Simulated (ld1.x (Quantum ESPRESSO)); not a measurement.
# A TM potential for Lu, from input to tests, part 2 of 2

Aim: build the potential from the settings below, then test how well it stands in for the atom: other configurations, scattering, ghost states and the plane-wave cutoff that it needs.

ld1.x (Quantum ESPRESSO) 7.5; PBEsol, scalar-relativistic. Step numbers count through all parts.

### Step 3. Transferability test

File Lu.test.in:

```
 &input
   title='Lu', zed=71., rel=1, dft='PBESOL', iswitch=2,
   config='[Xe] 4f14 5d1 6s2 6p0'
 /
 &test
   file_pseudo='Lu.UPF', nconf=8,
   configts(1)='4f14 5s2 5p6 5d1 6s2 6p0',
   configts(2)='4f14 5s2 5p6 5d1 6s1 6p0',
   configts(3)='4f14 5s2 5p6 5d1 6s0 6p0',
   configts(4)='4f14 5s2 5p6 5d0 6s0 6p0',
   configts(5)='4f14 5s2 5p6 5d2 6s0 6p0',
   configts(6)='4f13 5s2 5p6 5d0 6s0 6p0',
   configts(7)='4f14 5s2 5p6 5d1 6s1.5 6p0',
   configts(8)='4f14 5s1 5p6 5d1 6s2 6p0'
 /
```

Launch:

```console
ld1.x < Lu.test.in > Lu.test.out
```

Lu.test.out, the pseudopotential blocks, each with the warnings that came before it:

```text
     Warning: convergence not achieved
     Warning: n=4, l=3 expected 0 nodes, found 1
     ---------------------- Testing the pseudopotential ----------------------

     Lu
     scalar relativistic calculation

     atomic number is 71.00   valence charge is 25.00
     dft =PBESOL   lsd =0 sic =0 latt =0  beta=0.20 tr2=1.0E-14
     mesh =1271 r(mesh) = 100.71756 xmin = -7.00 dx = 0.01250

     n l     nl             e AE (Ry)        e PS (Ry)    De AE-PS (Ry)
     4 3     4F   1(14.00)       -0.70939       -0.70937       -0.00002
     1 0     5S   1( 2.00)       -4.48969       -4.48970        0.00001
     2 1     5P   1( 6.00)       -2.32834       -2.32837        0.00003
     3 2     5D   1( 1.00)       -0.12991       -0.12990       -0.00001
     2 0     6S   1( 2.00)       -0.34365       -0.36234        0.01870  !
     3 1     6P   1( 0.00)       -0.09697       -0.09764        0.00067

     eps = 5.1E-12  iter =201

     Etot =  -29117.769752 Ry,  -14558.884876 Ha, -396167.439666 eV
     Etotps =  -535.457765 Ry,    -267.728883 Ha,   -7285.274035 eV

     Ekin =     643.787203 Ry,     321.893601 Ha,    8759.171118 eV
     Encl =   -1078.687704 Ry,    -539.343852 Ha,  -14676.293877 eV
     Ehrt =     516.155839 Ry,     258.077919 Ha,    7022.657944 eV
     Ecxc =     -46.323228 Ry,     -23.161614 Ha,    -630.259622 eV
     Epseu=    -570.389875 Ry,    -285.194937 Ha,   -7760.549598 eV

     ---------------------- End of pseudopotential test ----------------------

     Warning: convergence not achieved
     ---------------------- Testing the pseudopotential ----------------------

     Lu
     scalar relativistic calculation

     atomic number is 71.00   valence charge is 25.00
     dft =PBESOL   lsd =0 sic =0 latt =0  beta=0.20 tr2=1.0E-14
     mesh =1271 r(mesh) = 100.71756 xmin = -7.00 dx = 0.01250

     n l     nl             e AE (Ry)        e PS (Ry)    De AE-PS (Ry)
     4 3     4F   1(14.00)       -1.20411       -1.22069        0.01659  !
     1 0     5S   1( 2.00)       -4.98515       -4.99910        0.01395  !
     2 1     5P   1( 6.00)       -2.82377       -2.83671        0.01295  !
     3 2     5D   1( 1.00)       -0.58079       -0.58956        0.00876  !
     2 0     6S   1( 1.00)       -0.75168       -0.78180        0.03013  !
     3 1     6P   1( 0.00)       -0.44006       -0.44508        0.00503  !

     eps = 6.0E-14  iter =201

     Etot =  -29117.226674 Ry,  -14558.613337 Ha, -396160.050714 eV
     Etotps =  -534.890431 Ry,    -267.445216 Ha,   -7277.555062 eV
     dEtot_ae =       0.543078 Ry
     dEtot_ps =       0.567334 Ry,   Delta E=      -0.024256 Ry

     Ekin =     644.266565 Ry,     322.133283 Ha,    8765.693179 eV
     Encl =   -1065.981235 Ry,    -532.990617 Ha,  -14503.413555 eV
     Ehrt =     503.739986 Ry,     251.869993 Ha,    6853.731667 eV
     Ecxc =     -46.003787 Ry,     -23.001893 Ha,    -625.913404 eV
     Epseu=    -570.911962 Ry,    -285.455981 Ha,   -7767.652949 eV

     ---------------------- End of pseudopotential test ----------------------

     Warning: convergence not achieved
     ---------------------- Testing the pseudopotential ----------------------

     Lu
     scalar relativistic calculation

     atomic number is 71.00   valence charge is 25.00
     dft =PBESOL   lsd =0 sic =0 latt =0  beta=0.20 tr2=1.0E-14
     mesh =1271 r(mesh) = 100.71756 xmin = -7.00 dx = 0.01250

     n l     nl             e AE (Ry)        e PS (Ry)    De AE-PS (Ry)
     4 3     4F   1(14.00)       -1.78859       -1.82877        0.04018  !
     1 0     5S   1( 2.00)       -5.57150       -5.60470        0.03320  !
     2 1     5P   1( 6.00)       -3.40712       -3.43757        0.03045  !
     3 2     5D   1( 1.00)       -1.10342       -1.12520        0.02178  !
     2 0     6S   1( 0.00)       -1.19811       -1.24550        0.04738  !
     3 1     6P   1( 0.00)       -0.82259       -0.83633        0.01374  !

     eps = 2.8E-11  iter =201

     Etot =  -29116.254984 Ry,  -14558.127492 Ha, -396146.830207 eV
     Etotps =  -533.880231 Ry,    -266.940116 Ha,   -7263.810592 eV
     dEtot_ae =       1.514767 Ry
     dEtot_ps =       1.577534 Ry,   Delta E=      -0.062767 Ry

     Ekin =     645.037174 Ry,     322.518587 Ha,    8776.177845 eV
     Encl =   -1050.840351 Ry,    -525.420176 Ha,  -14297.411342 eV
     Ehrt =     489.534006 Ry,     244.767003 Ha,    6660.449463 eV
     Ecxc =     -45.658932 Ry,     -22.829466 Ha,    -621.221421 eV
     Epseu=    -571.952128 Ry,    -285.976064 Ha,   -7781.805137 eV

     ---------------------- End of pseudopotential test ----------------------

     Warning: convergence not achieved
     ---------------------- Testing the pseudopotential ----------------------

     Lu
     scalar relativistic calculation

     atomic number is 71.00   valence charge is 25.00
     dft =PBESOL   lsd =0 sic =0 latt =0  beta=0.20 tr2=1.0E-14
     mesh =1271 r(mesh) = 100.71756 xmin = -7.00 dx = 0.01250

     n l     nl             e AE (Ry)        e PS (Ry)    De AE-PS (Ry)
     4 3     4F   1(14.00)       -2.66486       -2.70499        0.04013  !
     1 0     5S   1( 2.00)       -6.45114       -6.48872        0.03758  !
     2 1     5P   1( 6.00)       -4.26410       -4.30032        0.03622  !
     3 2     5D   1( 0.00)       -1.84020       -1.86785        0.02765  !
     2 0     6S   1( 0.00)       -1.78754       -1.85252        0.06498  !
     3 1     6P   1( 0.00)       -1.32074       -1.33957        0.01882  !

     eps = 1.2E-10  iter =201

     Etot =  -29114.792117 Ry,  -14557.396059 Ha, -396126.926885 eV
     Etotps =  -532.392354 Ry,    -266.196177 Ha,   -7243.566988 eV
     dEtot_ae =       2.977634 Ry
     dEtot_ps =       3.065411 Ry,   Delta E=      -0.087777 Ry

     Ekin =     644.719844 Ry,     322.359922 Ha,    8771.860348 eV
     Encl =   -1028.206467 Ry,    -514.103234 Ha,  -13989.461657 eV
     Ehrt =     469.752348 Ry,     234.876174 Ha,    6391.306287 eV
     Ecxc =     -45.000255 Ry,     -22.500128 Ha,    -612.259666 eV
     Epseu=    -573.657823 Ry,    -286.828912 Ha,   -7805.012300 eV

     ---------------------- End of pseudopotential test ----------------------

     Warning: convergence not achieved
     ---------------------- Testing the pseudopotential ----------------------

     Lu
     scalar relativistic calculation

     atomic number is 71.00   valence charge is 25.00
     dft =PBESOL   lsd =0 sic =0 latt =0  beta=0.20 tr2=1.0E-14
     mesh =1271 r(mesh) = 100.71756 xmin = -7.00 dx = 0.01250

     n l     nl             e AE (Ry)        e PS (Ry)    De AE-PS (Ry)
     4 3     4F   1(14.00)       -1.07243       -1.10811        0.03568  !
     1 0     5S   1( 2.00)       -4.84897       -4.87543        0.02647  !
     2 1     5P   1( 6.00)       -2.69669       -2.71975        0.02306  !
     3 2     5D   1( 2.00)       -0.49899       -0.51388        0.01488  !
     2 0     6S   1( 0.00)       -0.69530       -0.72847        0.03317  !
     3 1     6P   1( 0.00)       -0.40277       -0.41143        0.00866  !

     eps = 7.8E-12  iter =201

     Etot =  -29117.042630 Ry,  -14558.521315 Ha, -396157.546669 eV
     Etotps =  -534.686429 Ry,    -267.343214 Ha,   -7274.779464 eV
     dEtot_ae =       0.727122 Ry
     dEtot_ps =       0.771337 Ry,   Delta E=      -0.044215 Ry

     Ekin =     645.271105 Ry,     322.635552 Ha,    8779.360631 eV
     Encl =   -1069.268835 Ry,    -534.634418 Ha,  -14548.143637 eV
     Ehrt =     506.453040 Ry,     253.226520 Ha,    6890.644645 eV
     Ecxc =     -46.161785 Ry,     -23.080892 Ha,    -628.063075 eV
     Epseu=    -570.979954 Ry,    -285.489977 Ha,   -7768.578028 eV

     ---------------------- End of pseudopotential test ----------------------

     Warning: convergence not achieved
     ---------------------- Testing the pseudopotential ----------------------

     Lu
     scalar relativistic calculation

     atomic number is 71.00   valence charge is 25.00
     dft =PBESOL   lsd =0 sic =0 latt =0  beta=0.20 tr2=1.0E-14
     mesh =1271 r(mesh) = 100.71756 xmin = -7.00 dx = 0.01250

     n l     nl             e AE (Ry)        e PS (Ry)    De AE-PS (Ry)
     4 3     4F   1(13.00)       -4.23505       -4.30370        0.06865  !
     1 0     5S   1( 2.00)       -7.77344       -7.82033        0.04688  !
     2 1     5P   1( 6.00)       -5.49174       -5.52189        0.03015  !
     3 2     5D   1( 0.00)       -2.83718       -2.86053        0.02335  !
     2 0     6S   1( 0.00)       -2.53839       -2.64750        0.10911  !
     3 1     6P   1( 0.00)       -1.97202       -1.99781        0.02579  !

     eps = 5.8E-12  iter =201

     Etot =  -29111.354389 Ry,  -14555.677194 Ha, -396080.154208 eV
     Etotps =  -528.904096 Ry,    -264.452048 Ha,   -7196.106826 eV
     dEtot_ae =       6.415363 Ry
     dEtot_ps =       6.553669 Ry,   Delta E=      -0.138306 Ry

     Ekin =     624.087420 Ry,     312.043710 Ha,    8491.141915 eV
     Encl =    -991.853630 Ry,    -495.926815 Ha,  -13494.856117 eV
     Ehrt =     437.630303 Ry,     218.815151 Ha,    5954.263598 eV
     Ecxc =     -43.220696 Ry,     -21.610348 Ha,    -588.047528 eV
     Epseu=    -555.547492 Ry,    -277.773746 Ha,   -7558.608694 eV

     ---------------------- End of pseudopotential test ----------------------

     Warning: convergence not achieved
     ---------------------- Testing the pseudopotential ----------------------

     Lu
     scalar relativistic calculation

     atomic number is 71.00   valence charge is 25.00
     dft =PBESOL   lsd =0 sic =0 latt =0  beta=0.20 tr2=1.0E-14
     mesh =1271 r(mesh) = 100.71756 xmin = -7.00 dx = 0.01250

     n l     nl             e AE (Ry)        e PS (Ry)    De AE-PS (Ry)
     4 3     4F   1(14.00)       -0.94349       -0.95106        0.00757  !
     1 0     5S   1( 2.00)       -4.72402       -4.73043        0.00641  !
     2 1     5P   1( 6.00)       -2.56296       -2.56893        0.00598  !
     3 2     5D   1( 1.00)       -0.34444       -0.34837        0.00393
     2 0     6S   1( 1.50)       -0.54111       -0.56499        0.02388  !
     3 1     6P   1( 0.00)       -0.26141       -0.26391        0.00250

     eps = 2.2E-12  iter =201

     Etot =  -29117.549316 Ry,  -14558.774658 Ha, -396164.440483 eV
     Etotps =  -535.226649 Ry,    -267.613325 Ha,   -7282.129541 eV
     dEtot_ae =       0.220436 Ry
     dEtot_ps =       0.231116 Ry,   Delta E=      -0.010680 Ry

     Ekin =     643.999256 Ry,     321.999628 Ha,    8762.056244 eV
     Encl =   -1072.687287 Ry,    -536.343643 Ha,  -14594.654041 eV
     Ehrt =     510.225400 Ry,     255.112700 Ha,    6941.970210 eV
     Ecxc =     -46.170144 Ry,     -23.085072 Ha,    -628.176806 eV
     Epseu=    -570.593874 Ry,    -285.296937 Ha,   -7763.325148 eV

     ---------------------- End of pseudopotential test ----------------------

     ---------------------- Testing the pseudopotential ----------------------

     Lu
     scalar relativistic calculation

     atomic number is 71.00   valence charge is 25.00
     dft =PBESOL   lsd =0 sic =0 latt =0  beta=0.20 tr2=1.0E-14
     mesh =1271 r(mesh) = 100.71756 xmin = -7.00 dx = 0.01250

     n l     nl             e AE (Ry)        e PS (Ry)    De AE-PS (Ry)
     4 3     4F   1(14.00)       -1.68223       -1.67576       -0.00648  !
     1 0     5S   1( 1.00)       -5.41754       -5.40850       -0.00904  !
     2 1     5P   1( 6.00)       -3.20298       -3.19597       -0.00701  !
     3 2     5D   1( 1.00)       -0.79507       -0.79170       -0.00337
     2 0     6S   1( 2.00)       -0.86293       -0.89545        0.03253  !
     3 1     6P   1( 0.00)       -0.50409       -0.50502        0.00094

     eps = 5.8E-15  iter = 94

     Etot =  -29112.836952 Ry,  -14556.418476 Ha, -396100.325507 eV
     Etotps =  -530.525291 Ry,    -265.262645 Ha,   -7218.164302 eV
     dEtot_ae =       4.932800 Ry
     dEtot_ps =       4.932474 Ry,   Delta E=       0.000325 Ry

     Ekin =     652.107448 Ry,     326.053724 Ha,    8872.373816 eV
     Encl =   -1053.203969 Ry,    -526.601984 Ha,  -14329.569992 eV
     Ehrt =     494.032595 Ry,     247.016297 Ha,    6721.655876 eV
     Ecxc =     -45.383842 Ry,     -22.691921 Ha,    -617.478629 eV
     Epseu=    -578.077523 Ry,    -289.038761 Ha,   -7865.145372 eV

     ---------------------- End of pseudopotential test ----------------------
```

Excitation and ionisation energies from 4f14 5s2 5p6 5d1 6s2 6p0, with the error of the potential. A star marks tests that logged a warning.

```tsv
valence configuration	charge	ΔE all-electron (eV)	error AE − PS (meV)
4f14 5s2 5p6 5d1 6s1 6p0 *	+1	7.389	-330
4f14 5s2 5p6 5d1 6s0 6p0 *	+2	20.609	-854
4f14 5s2 5p6 5d0 6s0 6p0 *	+3	40.513	-1194
4f14 5s2 5p6 5d2 6s0 6p0 *	+1	9.893	-602
4f13 5s2 5p6 5d0 6s0 6p0 *	+4	87.285	-1882
4f14 5s2 5p6 5d1 6s1.5 6p0 *	+0.5	2.999	-145
4f14 5s1 5p6 5d1 6s2 6p0	+1	67.114	+4.4
```

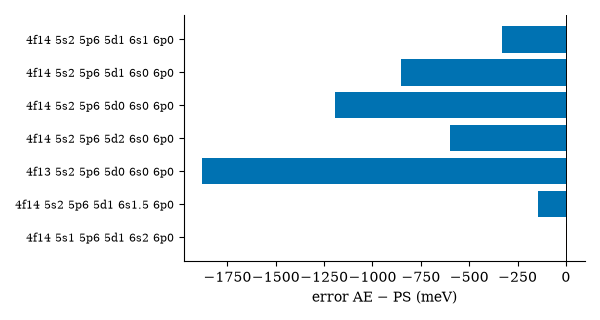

Error of the potential in each test configuration.

### Step 4. Scattering by logarithmic derivatives

Taken from the files of the generation run. The phase is arctan(r·u′/u) with u = r·R, unwrapped, with energies in Ry. A pole is an energy at which the radial function vanishes at the test radius. The pseudo phase is shifted by a multiple of π to meet the all-electron one at the reference energy. Levels narrower than the energy grid can be missing from the poles. The last column is the largest difference on the grid between −1 and +1 Ry.

| channel | radius (bohr) | reference (Ry) | poles AE | poles PS | window around the reference with phases within 0.05 rad (Ry) | largest difference near zero (rad) |
| --- | --- | --- | --- | --- | --- | --- |
| s | 1.95 | -4.49 | -3.89 | -3.90 | below 0.1 | 0.112 |
| p | 1.95 | -2.33 | -1.12 | -1.13 | below 3.3 | 0.005 |
| d | 1.95 | -0.13 | 2.92 | 2.88 | the whole range | 0.001 |
| f | 1.95 | -0.71 | -0.58 | -0.58 | below 2.9 | 0.001 |

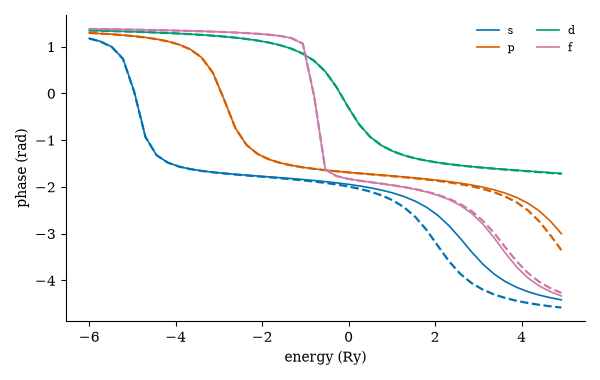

All-electron (solid) and pseudo (dashed) phases against energy.

### Step 5. Cutoff and ghost test in a Bessel basis

This step uses the generator's waves and projectors in a separate script. Basis: spherical Bessel functions vanishing at 20 bohr, q² up to the cutoff; potential fixed at the reference.

All-electron valence levels (Ry): 5p -2.3283, 6p -0.0970, 5d -0.1299, 4f -0.7094, 5s -4.4897, 6s -0.3437. The lowest levels of each channel (Ry) by cutoff; the last column sums, over occupied levels, occupation times the distance from the level at 400 Ry. A positive value at high cutoff is not a bound level.

```csv
cutoff (Ry),p #1,p #2,d #1,f #1,s #1,s #2,Σ f·Δε (mRy)
8,-2.0086,-0.0766,-0.0492,0.0987,-4.0986,-0.3314,14146.8
25,-2.2458,-0.0932,-0.1294,0.0987,-4.4351,-0.3544,11924.5
50,-2.3241,-0.0974,-0.1299,0.0987,-4.4772,-0.3613,11356.5
100,-2.3280,-0.0976,-0.1299,0.0987,-4.4891,-0.3623,11307.1
180,-2.3284,-0.0976,-0.1299,0.0986,-4.4897,-0.3623,11303.3
400,-2.3284,-0.0976,-0.1299,-0.7087,-4.4897,-0.3623,0.0
```

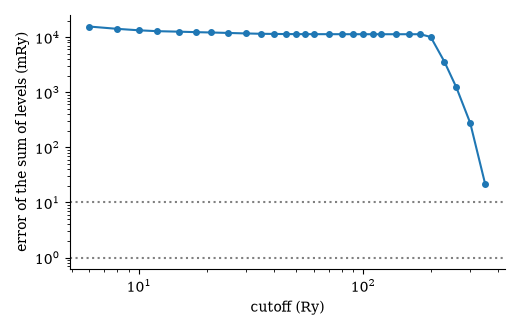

Occupation-weighted error of the valence levels against the cutoff; the dotted lines mark 10 and 1 mRy.

The sum stays within 10 mRy only somewhere over 300 Ry and within 1 mRy only somewhere over 300 Ry. The sum leaves out empty levels, which can need more. Ghost test: no level below the all-electron spectrum of its channel (p, d, f, s tested).

### Step 6. Summary of results

What follows sums up all 2 parts.

| quantity | value |
| --- | --- |
| cutoffs for 10 and 1 mRy, occupied levels | over 300 Ry and over 300 Ry |
| bound ghosts | none found |
| largest miss of a reference level | 254 meV (6s) |
| largest test error (AE − PS) | -1882 meV, for 4f13 5s2 5p6 5d0 6s0 6p0 (one of 7 tests with a warning) |
| largest phase difference near zero energy, channels read | 0.112 rad |

Already in the reference configuration the 6s level is off by 254 meV; it has no partial wave or projector of its own. The worst unpolarised test, 4f13 5s2 5p6 5d0 6s0 6p0, is off by 1882 meV on 87.3 eV; by total energies transferability rates as poor. That test lies far up in energy; among those under 40 eV, nearer to bonding, the largest error is 854 meV. It counts as very hard, with over 300 Ry needed at the looser tolerance. The slowest occupied level is 4f: taken alone it needs over 300 Ry to come within 1 mRy, against 100 Ry for 5p. No bound ghost shows below the valence levels. Near zero energy the largest phase difference among the channels read is 0.11 rad, in the s channel. All of this concerns the isolated atom, not yet a solid.

Timing: the calculation behind this took 3.7 s (wall time) on one thread of Arm Neoverse V2. The machine was shared, so the time is rough.
